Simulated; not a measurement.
# Li3Br: a trial structure relaxed

Where does Li3Br go from the start given, anti-ReO3 type (Pm-3m, No. 221)?

Computed with an electronic-structure code (DFT PBE, scalar-relativistic, plane waves, PAW, unless a step's input says otherwise).

### Step 1. The starting structure

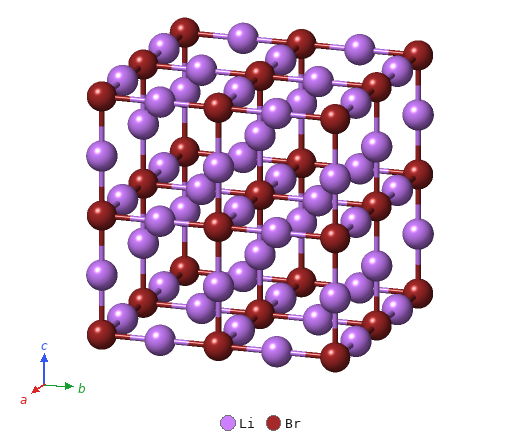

The starting structure, seen slightly off an axis (lithium purple, bromine red). 2×2×2 cells are drawn. Atoms on the faces are drawn again on the opposite ones.

As a file:

```cif
data_structure
_symmetry_space_group_name_H-M 'Pm-3m'
_symmetry_Int_Tables_number 221
_cell_length_a 4.3687
_cell_length_b 4.3687
_cell_length_c 4.3687
_cell_angle_alpha 90.000
_cell_angle_beta 90.000
_cell_angle_gamma 90.000
_cell_volume 83.38
loop_
_atom_site_label
_atom_site_type_symbol
_atom_site_symmetry_multiplicity
_atom_site_Wyckoff_symbol
_atom_site_fract_x
_atom_site_fract_y
_atom_site_fract_z
_atom_site_occupancy
Li1 Li 3 d 0.50000 0.00000 0.00000 1
Br1 Br 1 a 0.00000 0.00000 0.00000 1
```

### Step 2. A first look at the start

Input file input.yaml:

```yaml
crystal:
  lattice:
    - [4.3687222795, 0.0, 0.0]
    - [0.0, 4.3687222795, 0.0]
    - [0.0, 0.0, 4.3687222795]
  atoms:
    - { symbol: Li, position: [0.5, 0.0, 0.0] }
    - { symbol: Li, position: [0.0, 0.5, 0.0] }
    - { symbol: Li, position: [0.0, 0.0, 0.5] }
    - { symbol: Br, position: [0.0, 0.0, 0.0] }
basis:
  ecutwfc: 420
kpoints:
  mp_grid: { grid: [4, 4, 4] }
hamiltonian:
  xc: pbe
scf:
  occupations: { method: gaussian, width: 0.1 }
  lower_state_search: "off"
output:
  forces: true
  stress: true
  eigenvalues: true
```

On the command line:

```bash
$ dft run input.yaml --threads 1 --pin off --max-ram 2560MiB --backend cpu --events-out ev --progress --plain --runs-dir out
```

The program printed (excerpt; [...] marks lines left out):

```text
Warning: RAYON_NUM_THREADS=1 ignored (pool sized by the plan → 1); use --threads N
[...]
Pseudopotentials: kind: paw
Pseudopotential: Li, paw, valence charge 3, recommended cutoff 420 eV (normal), Li.paw
Pseudopotential: Br, paw, valence charge 7, recommended cutoff 420 eV (normal), Br.paw
Functional definition: PBE
[...]
Crystal: 4 atoms, lattice volume = 83.380 Å³
Basis set: ecut = 420 eV, 1647 PW (Γ), exchange–correlation on 60×60×60 points (8 copies of the dense FFT grid, shifted against one another)
Bands: 12, of which v1, the nominal top of the filled ones, is band 8 counted from 1 (7 counted from 0)
Symmetry: 48 space group operations
Space group: Pm-3m (ITA 221), of the structure as read, at distance tolerance 4.4e-5 Å
k-points: 10 of 64
[...]
SCF iter   1: F=—  HF=-3397.598807 eV  |F-HF|=—  |Δ(HF+E_count)|=         —  Δρ=4.68e-3  dr2=3.18e-2  ethr=1.77e-3  ⟨swp⟩=5.7  Hψ=772  notcnv=0
[...]
SCF iter   6: F=-3397.595125 eV  HF=-3397.595125 eV  |F-HF|=2.37e-9  |Δ(HF+E_count)|=   5.55e-8  Δρ=3.25e-6  dr2=9.66e-9  ethr=6.25e-10  ⟨swp⟩=6.8  Hψ=653  notcnv=0
[...]
SCF converged after 6 iterations
Free energy (F): -3397.595125 eV
[...]
E sigma→0 (E₀):  -3397.592849 eV
Entropy (-TS):   -0.004551 eV (-1.138 meV/atom)
Fermi energy:    4.032000 eV
[...]
--- Forces (eV/Å), atoms counted from 1 ---
  atom   1  Li     0.00000000    -0.00000000     0.00000000
  atom   2  Li     0.00000000    -0.00000000     0.00000000
  atom   3  Li     0.00000000     0.00000000     0.00000000
  atom   4  Br    -0.00000000     0.00000000     0.00000000
[...]
--- Stress (GPa, compression-positive) ---
       11.024053      -0.000000       0.000000
       -0.000000      11.024053       0.000000
        0.000000      -0.000000      11.024053
  P = ⅓ Tr σ = 11.0241 GPa (110.241 kbar)
--- Band table (eV; the first three rows and the last of 10) ---
  k-point 0: bands = ["-44.3284", "-44.3045", "-44.3045", "-15.0634", "-3.7650", "-3.7650", "-3.7650", "1.8758", "7.2074", "7.2074", "8.4490", "8.4490"]
[...]
```

It took 1.1 s on 1 thread of Arm Neoverse V2, shared host; peak memory 0.27 GiB.

The probe gives pressure 11.0 GPa, largest force 0.00 eV/Å, gap on this mesh none (metal). Stress or forces are large, so a loose relaxation on a coarse mesh comes first.

### Step 3. A loose first relaxation

Changes to input.yaml since step 2:

```diff
@@ -23 +23,6 @@
   eigenvalues: true
+relax:
+  adjacent_minimum: "off"
+  f_tol: 0.04
+  max_steps: 70
+  cell: { stress_tol: 0.4 }
```

On the command line:

```bash
$ dft run input.yaml --threads 1 --pin off --max-ram 2560MiB --backend cpu --events-out ev --progress --plain --runs-dir out
```

The program printed:

```text
Warning: RAYON_NUM_THREADS=1 ignored (pool sized by the plan → 1); use --threads N
Engine: dft, aarch64-unknown-linux-gnu
[... 4 set-up lines as earlier in the session ...]
  parameter kappa = 0.804
  parameter beta = 0.06672455060314922
  exchange = pbe_x(kappa = kappa, mu = beta*pi^2/3)
  correlation = pbe_c(beta = beta)
Crystal: 4 atoms, lattice volume = 83.380 Å³
Basis set: ecut = 420 eV, 1647 PW (Γ), exchange–correlation on 60×60×60 points (8 copies of the dense FFT grid, shifted against one another)
Bands: 12, of which v1, the nominal top of the filled ones, is band 8 counted from 1 (7 counted from 0)
[... 2 set-up lines as earlier in the session ...]
k-points: 10 of 64
Non-local potential: Li, projectors of the file, l = 0: 3, l = 1: 2, l = 2: 1
Non-local potential: Br, projectors of the file, l = 0: 2, l = 1: 2, l = 2: 2
PAW form: soft (Blöchl's): semilocal exchange-correlation on the pseudo side does not see the compensation charge
PAW one-centre angular grid: Li, 110 points (default); XC on 64 Gauss nodes
PAW one-centre angular grid: Br, 110 points (default); XC on 64 Gauss nodes
Initial density: superposition of atomic densities (neutral atoms: chi_scale 0, normalization atom), corrected by the library's trained network
Initial wavefunctions: pseudopotential atomic-orbital guess
Functional: x = pbe(κ = 0.804, μ = 0.2195149727645171), c = pbe(β = 0.06672455060314922)
SCF iter   1: F=—  HF=-3397.598807 eV  |F-HF|=—  |Δ(HF+E_count)|=         —  Δρ=4.68e-3  dr2=3.18e-2  ethr=1.77e-3  ⟨swp⟩=5.7  Hψ=772  notcnv=0
preconditioner: auto → Resta (q_TF=auto, 2.072 Å⁻¹)  ε∞=2.9  [insulator: Δε(μ)=0.819 eV  Ē_g=8.405 eV  σ=0.100 eV  W_gap=0.93  n_scr=18 (ndim 8)  ℏωp=11.5 eV  f_vac=0.000  D(μ)=0.90/eV (n_scr^D=0)  ε∞_Penn≈2.9]
SCF iter   2: F=—  HF=-3397.593749 eV  |F-HF|=—  |Δ(HF+E_count)|=   5.06e-3  Δρ=2.33e-3  dr2=7.97e-3  ethr=1.99e-4  ⟨swp⟩=1.3  Hψ=209  notcnv=0
SCF iter   3: F=—  HF=-3397.594703 eV  |F-HF|=—  |Δ(HF+E_count)|=   9.54e-4  Δρ=6.05e-4  dr2=5.34e-4  ethr=4.98e-5  ⟨swp⟩=2.1  Hψ=157  notcnv=0
SCF iter   4: F=—  HF=-3397.594937 eV  |F-HF|=—  |Δ(HF+E_count)|=   2.34e-4  Δρ=6.65e-5  dr2=6.90e-6  ethr=3.34e-6  ⟨swp⟩=1.9  Hψ=131  notcnv=0
SCF iter   5: F=—  HF=-3397.595125 eV  |F-HF|=—  |Δ(HF+E_count)|=   1.88e-4  Δρ=1.70e-5  dr2=3.86e-7  ethr=4.31e-8  ⟨swp⟩=2.0  Hψ=201  notcnv=0
SCF iter   6: F=-3397.595125 eV  HF=-3397.595125 eV  |F-HF|=2.37e-9  |Δ(HF+E_count)|=   5.55e-8  Δρ=3.25e-6  dr2=9.66e-9  ethr=6.25e-10  ⟨swp⟩=6.8  Hψ=653  notcnv=0
SCF 1 converged in 6 iterations: F = -3397.595125 eV  dr2 = 9.66e-9
relax step   1: F+E_penalty+E_count = -3397.59512458 eV  Δ(F+E_penalty+E_count) = +0.000e0 eV  max|allowed force component| = 1.497e-30 eV/Å  Δτ_max = 0.0000 Å  P = +11.024 GPa  Ω = 83.380 Å³  (6 SCF iters, dr2 threshold 1.00e-7 eV, accepted)
Crystal: 4 atoms, lattice volume = 95.986 Å³
Basis set: ecut = 420 eV, 1863 PW (Γ), exchange–correlation on 60×60×60 points (8 copies of the dense FFT grid, shifted against one another)
Initial density: handed on by an earlier stage of this run
Initial wavefunctions: those handed on with the density
iter 1 solved again at ethr=4.34e-5 eV; its pass at ethr=3.10e-3 eV (dr2=6.94e-3 eV) is discarded
SCF iter   1: F=—  HF=-3398.227384 eV  |F-HF|=—  |Δ(HF+E_count)|=         —  Δρ=2.00e-3  dr2=6.36e-3  ethr=4.34e-5  ⟨swp⟩=2.5  Hψ=940  notcnv=0
preconditioner: auto → Resta (q_TF=auto, 2.024 Å⁻¹)  ε∞=2.9  [insulator: Δε(μ)=0.501 eV  Ē_g=7.841 eV  σ=0.100 eV  W_gap=0.80  n_scr=18 (ndim 8)  ℏωp=10.7 eV  f_vac=0.000  D(μ)=0.66/eV (n_scr^D=0)  ε∞_Penn≈2.9]
SCF iter   2: F=—  HF=-3398.223145 eV  |F-HF|=—  |Δ(HF+E_count)|=   4.24e-3  Δρ=1.03e-3  dr2=1.70e-3  ethr=3.98e-5  ⟨swp⟩=2.0  Hψ=145  notcnv=0
SCF iter   3: F=—  HF=-3398.221765 eV  |F-HF|=—  |Δ(HF+E_count)|=   1.38e-3  Δρ=1.67e-4  dr2=4.07e-5  ethr=1.06e-5  ⟨swp⟩=2.6  Hψ=177  notcnv=0
SCF iter   4: F=—  HF=-3398.222030 eV  |F-HF|=—  |Δ(HF+E_count)|=   2.65e-4  Δρ=2.70e-5  dr2=9.56e-7  ethr=2.55e-7  ⟨swp⟩=2.5  Hψ=204  notcnv=0
SCF iter   5: F=-3398.222030 eV  HF=-3398.222030 eV  |F-HF|=1.19e-8  |Δ(HF+E_count)|=   6.35e-7  Δρ=6.83e-6  dr2=7.89e-8  ethr=2.50e-9  ⟨swp⟩=6.8  Hψ=646  notcnv=0
SCF 2 converged in 5 iterations: F = -3398.222030 eV  dr2 = 7.89e-8
relax step   2: F+E_penalty+E_count = -3398.22203034 eV  Δ(F+E_penalty+E_count) = -6.269e-1 eV  max|allowed force component| = 1.537e-30 eV/Å  Δτ_max = 0.0000 Å  P = +5.449 GPa  Ω = 95.986 Å³  energy of the carried Pulay correction = -4.401e-4 eV  (5 SCF iters, dr2 threshold 4.00e-7 eV, accepted)
Crystal: 4 atoms, lattice volume = 109.961 Å³
Basis set: ecut = 420 eV, 2109 PW (Γ), exchange–correlation on 60×60×60 points (8 copies of the dense FFT grid, shifted against one another)
iter 1 solved again at ethr=1.88e-5 eV; its pass at ethr=3.10e-3 eV (dr2=3.00e-3 eV) is discarded
SCF iter   1: F=—  HF=-3398.534167 eV  |F-HF|=—  |Δ(HF+E_count)|=         —  Δρ=1.60e-3  dr2=2.96e-3  ethr=1.88e-5  ⟨swp⟩=1.6  Hψ=1003  notcnv=0
preconditioner: auto → Resta (q_TF=auto, 1.979 Å⁻¹)  ε∞=2.8  [insulator: Δε(μ)=0.128 eV  Ē_g=7.445 eV  σ=0.100 eV  W_gap=0.56  n_scr=18 (ndim 8)  ℏωp=10.0 eV  f_vac=0.000  D(μ)=0.79/eV (n_scr^D=0)  ε∞_Penn≈2.8]
SCF iter   2: F=—  HF=-3398.531765 eV  |F-HF|=—  |Δ(HF+E_count)|=   2.40e-3  Δρ=9.10e-4  dr2=1.02e-3  ethr=1.85e-5  ⟨swp⟩=2.0  Hψ=202  notcnv=0
SCF iter   3: F=—  HF=-3398.531027 eV  |F-HF|=—  |Δ(HF+E_count)|=   7.38e-4  Δρ=9.83e-5  dr2=1.94e-5  ethr=6.38e-6  ⟨swp⟩=3.0  Hψ=204  notcnv=0
SCF iter   4: F=—  HF=-3398.531291 eV  |F-HF|=—  |Δ(HF+E_count)|=   2.64e-4  Δρ=2.70e-5  dr2=1.65e-6  ethr=1.21e-7  ⟨swp⟩=2.0  Hψ=202  notcnv=0
SCF iter   5: F=-3398.531291 eV  HF=-3398.531291 eV  |F-HF|=3.15e-9  |Δ(HF+E_count)|=   4.60e-7  Δρ=4.17e-6  dr2=3.68e-8  ethr=2.50e-9  ⟨swp⟩=6.9  Hψ=667  notcnv=0
SCF 3 converged in 5 iterations: F = -3398.531291 eV  dr2 = 3.68e-8
relax step   3: F+E_penalty+E_count = -3398.53129135 eV  Δ(F+E_penalty+E_count) = -3.093e-1 eV  max|allowed force component| = 7.390e-31 eV/Å  Δτ_max = 0.0000 Å  P = +2.005 GPa  Ω = 109.961 Å³  energy of the carried Pulay correction = -8.615e-4 eV  (5 SCF iters, dr2 threshold 4.00e-7 eV, accepted)
Crystal: 4 atoms, lattice volume = 120.118 Å³
Basis set: ecut = 420 eV, 2325 PW (Γ), exchange–correlation on 60×60×60 points (8 copies of the dense FFT grid, shifted against one another)
iter 1 solved again at ethr=1.11e-5 eV; its pass at ethr=3.10e-3 eV (dr2=1.77e-3 eV) is discarded
SCF iter   1: F=—  HF=-3398.611649 eV  |F-HF|=—  |Δ(HF+E_count)|=         —  Δρ=1.07e-3  dr2=1.79e-3  ethr=1.11e-5  ⟨swp⟩=2.0  Hψ=1008  notcnv=0
preconditioner: auto → Kerker (q_TF=auto, 1.950 Å⁻¹)  [metal: Δε(μ)=0.098 eV  Ē_g=7.179 eV  σ=0.100 eV  W_gap=0.46  n_scr=18 (ndim 8)  ℏωp=9.6 eV  f_vac=0.000  D(μ)=1.18/eV (n_scr^D=6)]
SCF iter   2: F=—  HF=-3398.610583 eV  |F-HF|=—  |Δ(HF+E_count)|=   1.07e-3  Δρ=6.61e-4  dr2=6.99e-4  ethr=1.11e-5  ⟨swp⟩=1.3  Hψ=131  notcnv=0
SCF iter   3: F=—  HF=-3398.610252 eV  |F-HF|=—  |Δ(HF+E_count)|=   3.32e-4  Δρ=1.42e-4  dr2=3.51e-5  ethr=4.37e-6  ⟨swp⟩=2.2  Hψ=170  notcnv=0
SCF iter   4: F=—  HF=-3398.610505 eV  |F-HF|=—  |Δ(HF+E_count)|=   2.53e-4  Δρ=4.42e-5  dr2=3.74e-6  ethr=2.19e-7  ⟨swp⟩=2.3  Hψ=202  notcnv=0
SCF iter   5: F=—  HF=-3398.610505 eV  |F-HF|=—  |Δ(HF+E_count)|=   7.93e-7  Δρ=1.55e-5  dr2=8.76e-7  ethr=2.34e-8  ⟨swp⟩=2.3  Hψ=156  notcnv=0
SCF iter   6: F=-3398.610505 eV  HF=-3398.610506 eV  |F-HF|=3.00e-8  |Δ(HF+E_count)|=   1.84e-7  Δρ=6.03e-6  dr2=1.15e-7  ethr=2.50e-9  ⟨swp⟩=6.4  Hψ=625  notcnv=0
SCF 4 converged in 6 iterations: F = -3398.610505 eV  dr2 = 1.15e-7
relax step   4: F+E_penalty+E_count = -3398.61050549 eV  Δ(F+E_penalty+E_count) = -7.921e-2 eV  max|allowed force component| = 5.367e-31 eV/Å  Δτ_max = 0.0000 Å  P = +0.589 GPa  Ω = 120.118 Å³  energy of the carried Pulay correction = -1.132e-3 eV  (6 SCF iters, dr2 threshold 4.00e-7 eV, accepted)
Crystal: 4 atoms, lattice volume = 126.058 Å³
Basis set: ecut = 420 eV, 2517 PW (Γ), exchange–correlation on 60×60×60 points (8 copies of the dense FFT grid, shifted against one another)
iter 1 solved again at ethr=4.83e-6 eV; its pass at ethr=3.10e-3 eV (dr2=7.73e-4 eV) is discarded
SCF iter   1: F=—  HF=-3398.619823 eV  |F-HF|=—  |Δ(HF+E_count)|=         —  Δρ=6.35e-4  dr2=7.95e-4  ethr=4.83e-6  ⟨swp⟩=2.1  Hψ=1017  notcnv=0
preconditioner: auto → Resta (q_TF=auto, 1.934 Å⁻¹)  ε∞=2.8  [insulator: Δε(μ)=0.188 eV  Ē_g=7.019 eV  σ=0.100 eV  W_gap=0.72  n_scr=18 (ndim 8)  ℏωp=9.4 eV  f_vac=0.000  D(μ)=1.15/eV (n_scr^D=6)  ε∞_Penn≈2.8]
SCF iter   2: F=—  HF=-3398.619390 eV  |F-HF|=—  |Δ(HF+E_count)|=   4.32e-4  Δρ=3.32e-4  dr2=1.86e-4  ethr=4.83e-6  ⟨swp⟩=2.6  Hψ=154  notcnv=0
SCF iter   3: F=—  HF=-3398.619529 eV  |F-HF|=—  |Δ(HF+E_count)|=   1.39e-4  Δρ=7.32e-5  dr2=8.43e-6  ethr=1.16e-6  ⟨swp⟩=2.5  Hψ=193  notcnv=0
SCF iter   4: F=-3398.619531 eV  HF=-3398.619531 eV  |F-HF|=3.47e-9  |Δ(HF+E_count)|=   1.79e-6  Δρ=1.23e-5  dr2=3.42e-7  ethr=2.50e-9  ⟨swp⟩=5.4  Hψ=700  notcnv=0
SCF 5 converged in 4 iterations: F = -3398.619531 eV  dr2 = 3.42e-7
relax step   5: F+E_penalty+E_count = -3398.61953068 eV  Δ(F+E_penalty+E_count) = -9.025e-3 eV  max|allowed force component| = 3.794e-30 eV/Å  Δτ_max = 0.0000 Å  P = -0.080 GPa  Ω = 126.058 Å³  energy of the carried Pulay correction = -1.279e-3 eV  (4 SCF iters, dr2 threshold 4.00e-7 eV, accepted)
Basis set: ecut = 420 eV, 2517 PW (Γ), exchange–correlation on 72×72×72 points (8 copies of the dense FFT grid, shifted against one another)
Initial wavefunctions: pseudopotential atomic-orbital guess (no wavefunctions were taken with the density)
iter 1 solved again at ethr=3.67e-7 eV; its pass at ethr=3.10e-3 eV (dr2=5.87e-5 eV) is discarded
SCF iter   1: F=—  HF=-3398.623820 eV  |F-HF|=—  |Δ(HF+E_count)|=         —  Δρ=7.57e-4  dr2=3.05e-5  ethr=3.67e-7  ⟨swp⟩=3.1  Hψ=1124  notcnv=0
preconditioner: auto → Resta (q_TF=auto, 1.934 Å⁻¹)  ε∞=2.8  [insulator: Δε(μ)=0.185 eV  Ē_g=7.006 eV  σ=0.100 eV  W_gap=0.71  n_scr=18 (ndim 8)  ℏωp=9.4 eV  f_vac=0.000  D(μ)=1.14/eV (n_scr^D=6)  ε∞_Penn≈2.8]
SCF iter   2: F=—  HF=-3398.629952 eV  |F-HF|=—  |Δ(HF+E_count)|=   6.13e-3  Δρ=3.80e-4  dr2=6.86e-6  ethr=1.90e-7  ⟨swp⟩=2.0  Hψ=203  notcnv=0
SCF iter   3: F=—  HF=-3398.631756 eV  |F-HF|=—  |Δ(HF+E_count)|=   1.80e-3  Δρ=2.38e-5  dr2=1.77e-7  ethr=4.29e-8  ⟨swp⟩=2.0  Hψ=203  notcnv=0
SCF iter   4: F=—  HF=-3398.631759 eV  |F-HF|=—  |Δ(HF+E_count)|=   2.96e-6  Δρ=4.72e-6  dr2=4.46e-8  ethr=1.11e-9  ⟨swp⟩=2.0  Hψ=203  notcnv=0
SCF iter   5: F=-3398.631759 eV  HF=-3398.631759 eV  |F-HF|=5.37e-10  |Δ(HF+E_count)|=   9.62e-8  Δρ=7.51e-7  dr2=1.91e-9  ethr=1.60e-11  ⟨swp⟩=4.0  Hψ=528  notcnv=0
SCF 6 converged in 5 iterations: F = -3398.631759 eV  dr2 = 1.91e-9
relax step   6: F+E_penalty+E_count = -3398.63175914 eV  Δ(F+E_penalty+E_count) = -1.223e-2 eV  max|allowed force component| = 5.043e-30 eV/Å  Δτ_max = 0.0000 Å  P = +0.100 GPa  Ω = 126.058 Å³  stress off target by 9.98e-2 GPa  SCF on the basis re-selected at this cell (its energy is not comparable with the rows above)  (5 SCF iters)
basis re-selected at this cell: Δ(F+E_penalty+E_count) = -1.223e-2 eV, ΔP = +0.180 GPa vs the last step (what re-selecting the basis moved, of the pressure what is left beyond the Pulay correction that the steps carried, after the strain that the cell walked since its last selection, with what the two solves' SCF thresholds leave and, on support functions, any second-order correction that the steps lacked; it is no measure of the basis error at this ecutwfc). The dense FFT grid was sized anew with the basis: this SCF ran on 36×36×36 points, the steps before it on 30×30×30, so part of this shift can come from that change (see relax.cell in the input reference). This SCF's stress stands 9.98e-2 GPa from its target on what of the cell is left free (relax.cell.stress_tol is 4.00e-1 GPa) and its largest allowed force component is 5.04e-30 eV/Å (relax.f_tol is 4.00e-2 eV/Å): within both
SCF converged after 5 iterations
Free energy (F): -3398.631759 eV
Harris-Foulkes:  -3398.631759 eV  (|F-HF|=5.37e-10)
Internal energy: -3398.626062 eV  (E = F + TS)
E sigma→0 (E₀):  -3398.628911 eV
Entropy (-TS):   -0.005697 eV (-1.424 meV/atom)
Fermi energy:    1.735997 eV
--- Per-component energies (eV) ---
  E_band       = -338.647390
  E_kinetic    = 196.762301
  E_local      = -865.354061  (includes V_loc(G=0)·N_el)
  E_nonlocal   = -29.170020
  E_hartree    = 275.676982
  E_xc         = -294.657906
  E_vxc        = -142.378525  (∫ρ·V_xc dr)
  E_paw        = -2309.723206  (= ΣΔE_a)
  E_vpaw       = -49.860250  (= ΣTr[D̂ρ^β])
  E_aug_tail   = 0.000060  (compensation charges beyond the density's cutoff)
  E_ewald      = -372.160212
  E_smearing   = -0.005697  (= −TS)
  E_closure    = -0.000000  (closes the sum)
  Σ components = -3398.631759   (vs F -3398.631759, Δ=0.00e0)
--- Forces (eV/Å), atoms counted from 1 ---
  atom   1  Li     0.00000000     0.00000000     0.00000000
  atom   2  Li     0.00000000     0.00000000    -0.00000000
  atom   3  Li     0.00000000     0.00000000     0.00000000
  atom   4  Br    -0.00000000     0.00000000    -0.00000000
  max |Σ_I F_I| component: 5.07e-30 eV/Å
--- Stress (GPa, compression-positive) ---
        0.099768       0.000000      -0.000000
        0.000000       0.099768      -0.000000
       -0.000000      -0.000000       0.099768
  P = ⅓ Tr σ = 0.0998 GPa (0.998 kbar)
--- Band table (eV; the first three rows and the last of 10) ---
  k-point 0: bands = ["-46.7096", "-46.7061", "-46.7061", "-16.2547", "-4.7696", "-4.7696", "-4.7696", "-0.0567", "4.1792", "4.1792", "5.1709", "5.1709"]
  k-point 1: bands = ["-46.7091", "-46.7065", "-46.7061", "-16.2612", "-4.7983", "-4.7408", "-4.7408", "0.4396", "3.1765", "4.4180", "4.6592", "4.6592"]
  k-point 2: bands = ["-46.7084", "-46.7072", "-46.7061", "-16.2677", "-4.8249", "-4.7114", "-4.7114", "1.5681", "1.8019", "4.1937", "4.1937", "4.9965"]
  k-point 9: bands = ["-46.7072", "-46.7072", "-46.7072", "-16.2952", "-4.6222", "-4.6222", "-4.6222", "1.7798", "1.7798", "1.7798", "4.4438", "5.8183"]
--- Relaxed structure (5 steps of the walk, 5 accepted, 1 SCFs on fresh bases) ---
  F+E_penalty+E_count = -3398.63175914 eV   max|allowed force component| = 5.043e-30 eV/Å   (the final SCF, on the basis selected at the relaxed cell)
  cell:  # Å, volume = 126.0582 Å³
    - [5.014070121579337, 3.5308715647099327e-34, -1.2839532962581571e-33]
    - [3.5308715647099327e-34, 5.014070121579337, -7.703719777548943e-34]
    - [-7.7037197775489426e-34, -2.5679065925163143e-34, 5.014070121579337]
  atoms:
    - { symbol: Li, position: [0.49999999999999994, 1.614423086165564e-37, -4.305128229551751e-38] }
    - { symbol: Li, position: [2.870085486423748e-37, 0.49999999999999994, -4.305128229554958e-38] }
    - { symbol: Li, position: [-8.713212954900558e-48, -4.125747886785368e-37, 0.49999999999999994] }
    - { symbol: Br, position: [7.462222265001267e-37, 8.969017145085711e-38, 1.4350427431573305e-38] }
```

It took 5.9 s on 1 thread of Arm Neoverse V2, shared host; peak memory 0.32 GiB.

Step by step:

```csv
step,E - E(step 1) (eV/cell),largest force component (eV/Å),pressure (GPa),volume (Å³)
1,0.0000,0.0000,11.02,83.38
2,-0.6269,0.0000,5.45,95.99
3,-0.9362,0.0000,2.01,109.96
4,-1.0154,0.0000,0.59,120.12
5,-1.0244,0.0000,-0.08,126.06
6,-1.0366,0.0000,0.10,126.06
```

Step 1 is the start. Step 6 repeats the geometry before it on a plane-wave basis chosen anew for that cell, so its energy need not be comparable with the rows above.

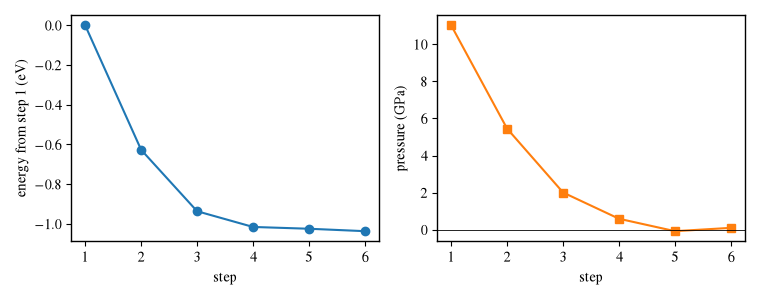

Energy and pressure along the relaxation.

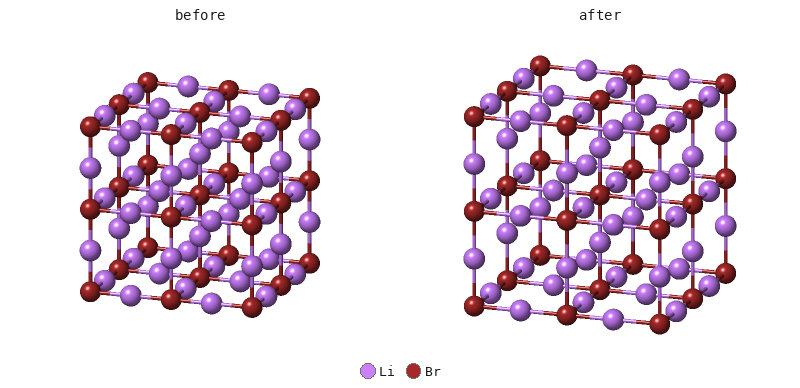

Before and after, at one scale.

|  | before | after | change |
| --- | --- | --- | --- |
| a (Å) | 4.369 | 5.014 | +14.8 % |
| b (Å) | 4.369 | 5.014 | +14.8 % |
| c (Å) | 4.369 | 5.014 | +14.8 % |
| volume (Å³/atom) | 20.85 | 31.51 | +51.2 % |
| shortest distance (Å) | 2.184 | 2.507 | +14.8 % |
| space group (0.01 Å) | Pm-3m | Pm-3m | same |

Forces and stress were held to the start's 48 operations: a distortion of lower symmetry was not tested.

[end of part 1 of 2]
